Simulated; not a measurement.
**Geometry relaxation, with input and output: Mo4S8F (part 1 of 3)**

Mo4S8F (slab, 13 atoms in the cell), computed with DFT PBE+D3(BJ), scalar-relativistic, plane waves, PAW, PAW set soft_1, spin-polarised.

The input holds or restrains some coordinates. Forces given for the steps count only the free coordinates. Figures and captions count atoms from 1; the log counts them from 0 in places.

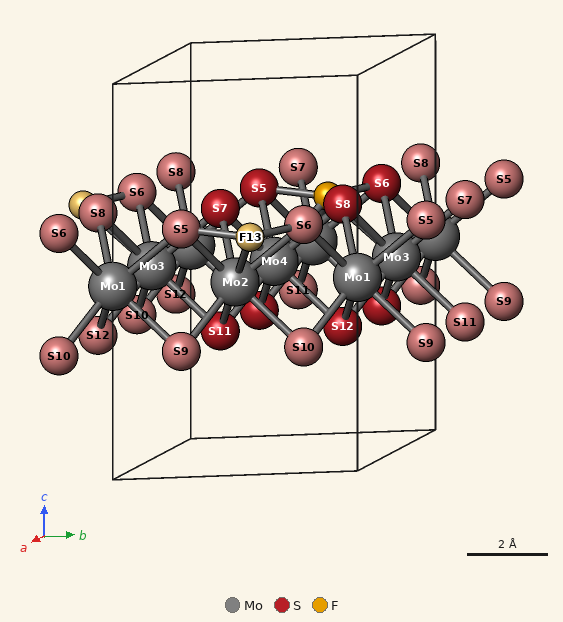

The structure as given in the input (ball-and-stick view of the cell of the calculation, with the vacuum cut short, seen slightly off an axis; neighbours outside the cell are drawn fainter; atoms are numbered from 1 in the order of the input). An atom can appear more than once, as a periodic image.

## The input
```yaml
crystal:
  lattice:
    - [6.3080736041, -1.0e-10, 0.0]
    - [-3.154036802, 5.4629519901, 0.0]
    - [0.0, 0.0, 18.6349134848]
  atoms:
    - { symbol: Mo, position: [0.0, 0.0, 0.2987648291] }
    - { symbol: Mo, position: [0.0, 0.5, 0.2987648291] }
    - { symbol: Mo, position: [0.5, 0.0, 0.2987648291] }
    - { symbol: Mo, position: [0.5, 0.5, 0.2987648291] }
    - { symbol: S, position: [0.1666666667, 0.3333333333, 0.3828788092] }
    - { symbol: S, position: [0.1666666667, 0.8333333333, 0.3828788092] }
    - { symbol: S, position: [0.6666666667, 0.3333333333, 0.3828788092] }
    - { symbol: S, position: [0.6666666667, 0.8333333333, 0.3828788092] }
    - { symbol: S, position: [0.1666666667, 0.3333333333, 0.214650849] }
    - { symbol: S, position: [0.1666666667, 0.8333333333, 0.214650849] }
    - { symbol: S, position: [0.6666666667, 0.3333333333, 0.214650849] }
    - { symbol: S, position: [0.6666666667, 0.8333333333, 0.214650849] }
    - { symbol: F, position: [0.3333333333, 0.6666666667, 0.3769202803], spin: 1.0 }
basis:
  ecutwfc: 420
kpoints:
  mp_grid: { grid: [6, 6, 1] }
hamiltonian:
  xc: pbe
  pseudopotentials: { kind: paw, paw: { folder: soft_1 } }
  dispersion: d3bj
scf:
  occupations: { method: gaussian, width: 0.05 }
output:
  forces: true
  eigenvalues: true
  populations: true
magnetization:
  spin_polarized: true
relax:
  adjacent_minimum: "off"
  f_tol: 0.025
  max_steps: 16
  constraints:
    - { sites: [0, 1, 2, 3, 4, 5, 6, 7, 8, 9, 10, 11] }
    - { sites: [12], fix: xy }
efield:
  axis: 3
  dipole_correction: true
  ramp_width: 0.04
```

Launch command:
```bash
dft run input.yaml --threads 4 --pin off --max-ram 12288MiB --backend cpu --events-out ev --progress --plain --runs-dir out
```

## Output
```
Engine: dft, aarch64-unknown-linux-gnu
Pseudopotentials: kind: paw
Pseudopotential: Mo, paw, valence charge 14, recommended cutoff 420 eV (normal), [file]
Pseudopotential: S, paw, valence charge 6, recommended cutoff 420 eV (normal), [file]
Pseudopotential: F, paw, valence charge 7, recommended cutoff 420 eV (normal), [file]
Functional definition: PBE
  parameter kappa = 0.804
  parameter beta = 0.06672455060314922
  exchange = pbe_x(kappa = kappa, mu = beta*pi^2/3)
  correlation = pbe_c(beta = beta)
Crystal: 13 atoms, lattice volume = 642.172 Å³
Basis set: ecut = 420 eV, 12543 PW (Γ), exchange–correlation on 90×90×250 points (8 copies of the dense FFT grid, shifted against one another)
Bands: 69, of which v1, the nominal top of the filled ones, is band 56 counted from 1 (55 counted from 0)
Symmetry: 6 space group operations
k-points: 7 of 36 (time reversal used)
Non-local potential: Mo, projectors of the file, l = 0: 3, l = 1: 2, l = 2: 2, l = 3: 1
Non-local potential: S, projectors of the file, l = 0: 2, l = 1: 2, l = 2: 1
Non-local potential: F, projectors of the file, l = 0: 2, l = 1: 2, l = 2: 1
PAW form: soft (Blöchl's): semilocal exchange-correlation on the pseudo side does not see the compensation charge
PAW one-centre angular grid: Mo, 590 points (default); XC on 64 Gauss nodes
PAW one-centre angular grid: S, 110 points (default); XC on 64 Gauss nodes
PAW one-centre angular grid: F, 110 points (default); XC on 64 Gauss nodes
Initial density: superposition of atomic densities (neutral atoms: chi_scale 0, normalization atom)
Starting moments: Σ|m| = 1 μB on 1 of 13 sites
Initial wavefunctions: pseudopotential atomic-orbital guess
Functional: x = pbe(κ = 0.804, μ = 0.2195149727645171), c = pbe(β = 0.06672455060314922)
SCF iter   1: F=—  HF=-27858.377808 eV  |F-HF|=—  |Δ(HF+E_count)|=         —  Δρ=2.81e-2 (↑2.53e-2 ↓2.81e-2)  dr2=2.39e1  dr2_m=5.27e-1  M=0.862 μB ∫|m|=0.887 μB  β_m=1.00  ethr=3.10e-3  p=-0.000 e·Å  D=-1.19e-6 V/Å  ΔV_dip=0.00 eV  dr2_dipole=9.57e-2  V_vac-E_F(+/−)=5.93/5.93 eV  ⟨swp⟩=9.9  Hψ=5578  notcnv=0
Mixer restart at iter 1: flushing history
efield: sawtooth ramp at fractional position 0.7788 (placed from the atoms, in the widest stretch of the axis that holds none; the zero of the levels goes with the place), width 0.0400; the density the first Hamiltonian is built on has a dipole p = -0.000 e·Å; the dipole correction subtracts the counter field D = -1.19e-6 V/Å, which shifts the + side's vacuum level by +0.00 eV against the − side's; the planar-averaged density in the ramp window peaks in size at 1.5e-6 e/Å³
preconditioner: auto → LDOS  [metal: Δε(μ)=0.016 eV  Ē_g=8.762 eV  σ=0.050 eV  W_gap=0.17  n_scr=84 (ndim 8)  ℏωp=12.9 eV  f_vac=0.633  D(μ)=9.14/eV (n_scr^D=50)]
spin=Collinear: LDOS preconditioning applied to the charge; magnetization (m = ρ↑ − ρ↓) channel mixes plain (no charge-response kernel on spin).
SCF iter   2: F=—  HF=-27855.656523 eV  |F-HF|=—  |Δ(HF+E_count)|=    2.72e0  Δρ=1.59e-2 (↑1.56e-2 ↓1.59e-2)  dr2=9.28e0  dr2_m=1.44e-2  M=0.873 μB ∫|m|=0.909 μB  β_m=0.44  ethr=3.10e-3  p=0.038 e·Å  D=1.06e-2 V/Å  ΔV_dip=-0.20 eV  dr2_dipole=4.39e-3  V_vac-E_F(+/−)=5.58/5.78 eV  ⟨swp⟩=3.5  Hψ=1970  notcnv=0  defer=85
density mixer auto → msr1: a metal under ldos (density of states about μ 0.75 of a free-electron gas's, 84 screened modes)
SCF iter   3: F=—  HF=-27854.521045 eV  |F-HF|=—  |Δ(HF+E_count)|=    1.14e0  Δρ=8.51e-3 (↑5.93e-3 ↓8.51e-3)  dr2=1.11e0  dr2_m=8.05e-2  M=0.865 μB ∫|m|=0.901 μB  β_m=0.67  ethr=3.10e-3  p=0.082 e·Å  D=2.31e-2 V/Å  ΔV_dip=-0.43 eV  dr2_dipole=2.43e-2  V_vac-E_F(+/−)=5.33/5.76 eV  ⟨swp⟩=3.9  Hψ=2370  notcnv=0  defer=85
SCF iter   4: F=—  HF=-27854.482459 eV  |F-HF|=—  |Δ(HF+E_count)|=   3.86e-2  Δρ=2.22e-3 (↑2.22e-3 ↓2.11e-3)  dr2=2.20e-1  dr2_m=2.33e-3  M=0.761 μB ∫|m|=0.777 μB  β_m=0.69  ethr=9.96e-4  p=0.055 e·Å  D=1.55e-2 V/Å  ΔV_dip=-0.29 eV  dr2_dipole=7.75e-4  V_vac-E_F(+/−)=5.35/5.63 eV  ⟨swp⟩=2.6  Hψ=1636  notcnv=0  defer=82
SCF iter   5: F=—  HF=-27854.473717 eV  |F-HF|=—  |Δ(HF+E_count)|=         —  Δρ=1.04e-3 (↑6.75e-4 ↓1.04e-3)  dr2=2.20e-2  dr2_m=9.05e-4  M=0.723 μB ∫|m|=0.734 μB  β_m=0.69  ethr=1.98e-4  p=0.074 e·Å  D=2.09e-2 V/Å  ΔV_dip=-0.39 eV  dr2_dipole=3.06e-3  V_vac-E_F(+/−)=5.41/5.80 eV  ⟨swp⟩=2.4  Hψ=1589  notcnv=0  defer=82
SCF iter   6: F=—  HF=-27854.475044 eV  |F-HF|=—  |Δ(HF+E_count)|=   1.33e-3  Δρ=5.09e-4 (↑3.23e-4 ↓5.09e-4)  dr2=5.83e-3  dr2_m=2.22e-4  M=0.693 μB ∫|m|=0.702 μB  β_m=0.77  ethr=1.98e-5  p=0.063 e·Å  D=1.78e-2 V/Å  ΔV_dip=-0.33 eV  dr2_dipole=2.58e-4  V_vac-E_F(+/−)=5.40/5.73 eV  ⟨swp⟩=2.1  Hψ=1484  notcnv=0  defer=82
SCF iter   7: F=—  HF=-27854.474940 eV  |F-HF|=—  |Δ(HF+E_count)|=   1.04e-4  Δρ=2.69e-4 (↑2.03e-4 ↓2.69e-4)  dr2=1.83e-3  dr2_m=1.50e-4  M=0.660 μB ∫|m|=0.669 μB  β_m=0.69  ethr=5.25e-6  p=0.067 e·Å  D=1.88e-2 V/Å  ΔV_dip=-0.35 eV  dr2_dipole=2.44e-4  V_vac-E_F(+/−)=5.41/5.76 eV  ⟨swp⟩=2.1  Hψ=1428  notcnv=0  defer=82
SCF iter   8: F=—  HF=-27854.474819 eV  |F-HF|=—  |Δ(HF+E_count)|=   1.21e-4  Δρ=1.38e-4 (↑1.38e-4 ↓1.00e-4)  dr2=6.57e-5  dr2_m=7.10e-5  M=0.632 μB ∫|m|=0.640 μB  β_m=0.79  ethr=1.65e-6  p=0.063 e·Å  D=1.77e-2 V/Å  ΔV_dip=-0.33 eV  dr2_dipole=4.66e-11  V_vac-E_F(+/−)=5.41/5.74 eV  ⟨swp⟩=2.0  Hψ=1442  notcnv=0  defer=82
SCF iter   9: F=—  HF=-27854.474886 eV  |F-HF|=—  |Δ(HF+E_count)|=   6.77e-5  Δρ=8.28e-5 (↑8.28e-5 ↓6.67e-5)  dr2=2.76e-5  dr2_m=3.00e-5  M=0.613 μB ∫|m|=0.621 μB  β_m=0.89  ethr=5.91e-8  p=0.063 e·Å  D=1.77e-2 V/Å  ΔV_dip=-0.33 eV  dr2_dipole=2.34e-8  V_vac-E_F(+/−)=5.41/5.74 eV  ⟨swp⟩=3.1  Hψ=2027  notcnv=0  defer=82
SCF iter  10: F=—  HF=-27854.474918 eV  |F-HF|=—  |Δ(HF+E_count)|=   3.19e-5  Δρ=4.89e-5 (↑4.48e-5 ↓4.89e-5)  dr2=2.03e-5  dr2_m=1.09e-5  M=0.595 μB ∫|m|=0.603 μB  β_m=0.92  ethr=2.49e-8  p=0.063 e·Å  D=1.78e-2 V/Å  ΔV_dip=-0.33 eV  dr2_dipole=1.38e-7  V_vac-E_F(+/−)=5.41/5.74 eV  ⟨swp⟩=2.7  Hψ=1922  notcnv=0  defer=82
SCF iter  11: F=—  HF=-27854.474932 eV  |F-HF|=—  |Δ(HF+E_count)|=   1.33e-5  Δρ=2.70e-5 (↑2.62e-5 ↓2.70e-5)  dr2=7.81e-6  dr2_m=3.44e-6  M=0.578 μB ∫|m|=0.584 μB  β_m=0.87  ethr=1.83e-8  p=0.063 e·Å  D=1.76e-2 V/Å  ΔV_dip=-0.33 eV  dr2_dipole=6.77e-7  V_vac-E_F(+/−)=5.41/5.74 eV  ⟨swp⟩=2.6  Hψ=2018  notcnv=0  defer=82
SCF iter  12: F=—  HF=-27854.474937 eV  |F-HF|=—  |Δ(HF+E_count)|=   5.06e-6  Δρ=1.19e-5 (↑1.04e-5 ↓1.19e-5)  dr2=1.50e-6  dr2_m=5.00e-7  M=0.565 μB ∫|m|=0.571 μB  β_m=0.80  ethr=7.04e-9  p=0.063 e·Å  D=1.77e-2 V/Å  ΔV_dip=-0.33 eV  dr2_dipole=1.22e-9  V_vac-E_F(+/−)=5.41/5.74 eV  ⟨swp⟩=2.8  Hψ=1982  notcnv=0  defer=82
SCF iter  13: F=—  HF=-27854.474938 eV  |F-HF|=—  |Δ(HF+E_count)|=   1.29e-6  Δρ=4.17e-6 (↑3.05e-6 ↓4.17e-6)  dr2=2.50e-7  dr2_m=4.43e-8  M=0.558 μB ∫|m|=0.564 μB  β_m=0.80  ethr=1.35e-9  p=0.063 e·Å  D=1.77e-2 V/Å  ΔV_dip=-0.33 eV  dr2_dipole=6.16e-10  V_vac-E_F(+/−)=5.41/5.74 eV  ⟨swp⟩=2.9  Hψ=1949  notcnv=0  defer=82
SCF iter  14: F=-27854.474938 eV  HF=-27854.474938 eV  |F-HF|=6.95e-9  |Δ(HF+E_count)|=   2.43e-7  Δρ=1.78e-6 (↑1.28e-6 ↓1.78e-6)  dr2=5.87e-8  dr2_m=7.79e-9  M=0.557 μB ∫|m|=0.563 μB  ethr=2.25e-10  p=0.063 e·Å  D=1.77e-2 V/Å  ΔV_dip=-0.33 eV  dr2_dipole=9.94e-11  V_vac-E_F(+/−)=5.41/5.74 eV  ⟨swp⟩=12.4  Hψ=4534  notcnv=0
SCF 1 converged in 14 iterations: F = -27854.474938 eV  dr2 = 5.87e-8
  greatest PAW one-centre occupation: 0.999 electrons in one spin orbital (limit 2), on the Mo atom at site 0 (counted from 0), in its partial waves of l = 0
relax step   1: F+E_penalty+E_count = -27854.47493812 eV  Δ(F+E_penalty+E_count) = +0.000e0 eV  max|allowed force component| = 3.138e0 eV/Å  Δτ_max = 0.0000 Å  (14 SCF iters, dr2 threshold 1.56e-5 eV, accepted)
Initial density: handed on by an earlier stage of this run
Starting moments: Σ|m| = 1 μB on 1 of 13 sites; this step starts from the density that it was given
Initial wavefunctions: those handed on with the density
iter 1 solved again at ethr=1.14e-4 eV; its pass at ethr=3.10e-3 eV (dr2=1.26e-1 eV) is discarded
SCF iter   1: F=—  HF=-27855.100993 eV  |F-HF|=—  |Δ(HF+E_count)|=         —  Δρ=7.29e-3 (↑5.04e-3 ↓7.29e-3)  dr2=1.28e-1  dr2_m=1.80e-1  M=0.712 μB ∫|m|=0.735 μB  β_m=1.00  ethr=1.14e-4  p=0.063 e·Å  D=1.77e-2 V/Å  ΔV_dip=-0.33 eV  dr2_dipole=4.04e-3  V_vac-E_F(+/−)=5.52/5.85 eV  ⟨swp⟩=2.0  Hψ=3878  notcnv=0  defer=73
efield: sawtooth ramp at fractional position 0.7788 (handed on by an earlier solve), width 0.0400; the density the first Hamiltonian is built on has a dipole p = 0.063 e·Å; the dipole correction subtracts the counter field D = 1.77e-2 V/Å, which shifts the + side's vacuum level by -0.33 eV against the − side's; the planar-averaged density in the ramp window peaks in size at 1.6e-6 e/Å³
preconditioner: auto → LDOS  [metal: Δε(μ)=0.003 eV  Ē_g=8.094 eV  σ=0.050 eV  W_gap=0.03  n_scr=84 (ndim 8)  ℏωp=12.9 eV  f_vac=0.642  D(μ)=12.11/eV (n_scr^D=64)]
spin=Collinear: LDOS preconditioning applied to the charge; magnetization (m = ρ↑ − ρ↓) channel mixes plain (no charge-response kernel on spin).
SCF iter   2: F=—  HF=-27855.197999 eV  |F-HF|=—  |Δ(HF+E_count)|=   9.70e-2  Δρ=2.21e-3 (↑2.02e-3 ↓2.21e-3)  dr2=6.42e-2  dr2_m=1.83e-3  M=0.808 μB ∫|m|=0.814 μB  β_m=0.33  ethr=1.14e-4  p=0.061 e·Å  D=1.72e-2 V/Å  ΔV_dip=-0.32 eV  dr2_dipole=2.07e-3  V_vac-E_F(+/−)=5.51/5.84 eV  ⟨swp⟩=2.0  Hψ=1444  notcnv=0  defer=73
density mixer auto → msr1: a metal under ldos (density of states about μ 0.89 of a free-electron gas's, 84 screened modes)
SCF iter   3: F=—  HF=-27855.191507 eV  |F-HF|=—  |Δ(HF+E_count)|=   6.49e-3  Δρ=1.52e-3 (↑1.52e-3 ↓1.16e-3)  dr2=2.58e-2  dr2_m=1.46e-3  M=0.840 μB ∫|m|=0.847 μB  β_m=0.65  ethr=5.78e-5  p=0.060 e·Å  D=1.68e-2 V/Å  ΔV_dip=-0.31 eV  dr2_dipole=7.91e-4  V_vac-E_F(+/−)=5.51/5.82 eV  ⟨swp⟩=1.8  Hψ=1057  notcnv=0  defer=73
SCF iter   4: F=—  HF=-27855.190674 eV  |F-HF|=—  |Δ(HF+E_count)|=   8.33e-4  Δρ=2.49e-4 (↑1.93e-4 ↓2.49e-4)  dr2=1.96e-4  dr2_m=2.06e-4  M=0.884 μB ∫|m|=0.893 μB  β_m=0.77  ethr=2.33e-5  p=0.057 e·Å  D=1.62e-2 V/Å  ΔV_dip=-0.30 eV  dr2_dipole=2.76e-6  V_vac-E_F(+/−)=5.49/5.79 eV  ⟨swp⟩=2.1  Hψ=1559  notcnv=0  defer=73
SCF iter   5: F=—  HF=-27855.191080 eV  |F-HF|=—  |Δ(HF+E_count)|=   4.07e-4  Δρ=1.07e-4 (↑1.07e-4 ↓1.02e-4)  dr2=2.79e-5  dr2_m=5.93e-5  M=0.899 μB ∫|m|=0.908 μB  β_m=0.89  ethr=1.77e-7  p=0.057 e·Å  D=1.62e-2 V/Å  ΔV_dip=-0.30 eV  dr2_dipole=7.82e-8  V_vac-E_F(+/−)=5.49/5.79 eV  ⟨swp⟩=3.0  Hψ=2014  notcnv=0  defer=73
iter 6 did not close the SCF: its close was put off for a magnetic moment that had not settled (scf_convergence_deferred on its scf_iter line)
SCF iter   6: F=-27855.191145 eV  HF=-27855.191158 eV  |F-HF|=1.26e-5  |Δ(HF+E_count)|=   7.71e-5  Δρ=4.22e-5 (↑4.22e-5 ↓3.97e-5)  dr2=2.38e-5  dr2_m=6.78e-6  M=0.915 μB ∫|m|=0.925 μB  β_m=0.88  ethr=2.51e-8  p=0.057 e·Å  D=1.62e-2 V/Å  ΔV_dip=-0.30 eV  dr2_dipole=5.95e-7  V_vac-E_F(+/−)=5.49/5.79 eV  ⟨swp⟩=14.8  Hψ=4789  notcnv=0
iter 7 did not close the SCF: its close was put off for a magnetic moment that had not settled (scf_convergence_deferred on its scf_iter line)
SCF iter   7: F=-27855.191161 eV  HF=-27855.191166 eV  |F-HF|=4.94e-6  |Δ(HF+E_count)|=   8.26e-6  Δρ=1.71e-5 (↑1.52e-5 ↓1.71e-5)  dr2=6.91e-6  dr2_m=8.83e-7  M=0.920 μB ∫|m|=0.931 μB  β_m=0.82  ethr=2.15e-8  p=0.058 e·Å  D=1.62e-2 V/Å  ΔV_dip=-0.30 eV  dr2_dipole=1.02e-7  V_vac-E_F(+/−)=5.49/5.79 eV  ⟨swp⟩=5.0  Hψ=3996  notcnv=0
SCF iter   8: F=-27855.191165 eV  HF=-27855.191165 eV  |F-HF|=4.24e-9  |Δ(HF+E_count)|=   3.09e-7  Δρ=6.74e-6 (↑6.74e-6 ↓6.39e-6)  dr2=5.78e-7  dr2_m=1.76e-7  M=0.921 μB ∫|m|=0.932 μB  ethr=6.23e-9  p=0.057 e·Å  D=1.62e-2 V/Å  ΔV_dip=-0.30 eV  dr2_dipole=1.25e-9  V_vac-E_F(+/−)=5.49/5.79 eV  ⟨swp⟩=3.6  Hψ=3280  notcnv=0
SCF 2 converged in 8 iterations: F = -27855.191165 eV  dr2 = 5.78e-7
relax step   2: F+E_penalty+E_count = -27855.19116545 eV  Δ(F+E_penalty+E_count) = -7.162e-1 eV  max|allowed force component| = 4.206e0 eV/Å  Δτ_max = 0.1950 Å  (8 SCF iters, dr2 threshold 1.00e-4 eV, accepted)
[... from here on the SCF iterations and repeated set-up lines of each step are left out, up to the last step ...]
SCF 3 converged in 8 iterations: F = -27856.111213 eV  dr2 = 4.48e-6
relax step   3: F+E_penalty+E_count = -27856.11121296 eV  Δ(F+E_penalty+E_count) = -9.200e-1 eV  max|allowed force component| = 5.187e0 eV/Å  Δτ_max = 0.1950 Å  (8 SCF iters, dr2 threshold 1.00e-4 eV, accepted)
SCF 4 converged in 7 iterations: F = -27857.214800 eV  dr2 = 9.32e-6
relax step   4: F+E_penalty+E_count = -27857.21480034 eV  Δ(F+E_penalty+E_count) = -1.104e0 eV  max|allowed force component| = 5.733e0 eV/Å  Δτ_max = 0.2000 Å  (7 SCF iters, dr2 threshold 1.00e-4 eV, accepted)
SCF 5 converged in 8 iterations: F = -27858.311644 eV  dr2 = 2.03e-6
relax step   5: F+E_penalty+E_count = -27858.31164357 eV  Δ(F+E_penalty+E_count) = -1.097e0 eV  max|allowed force component| = 5.363e0 eV/Å  Δτ_max = 0.1950 Å  (8 SCF iters, dr2 threshold 1.00e-4 eV, accepted)
SCF 6 converged in 8 iterations: F = -27859.265709 eV  dr2 = 9.86e-6
```

The PBE+D3(BJ) relaxation behind this (13 atoms in its input) took 3.1 min (wall time) on 4 threads of Arm Neoverse V2, with a peak memory of 1.5 GiB. The host was shared, and the program was a development build.
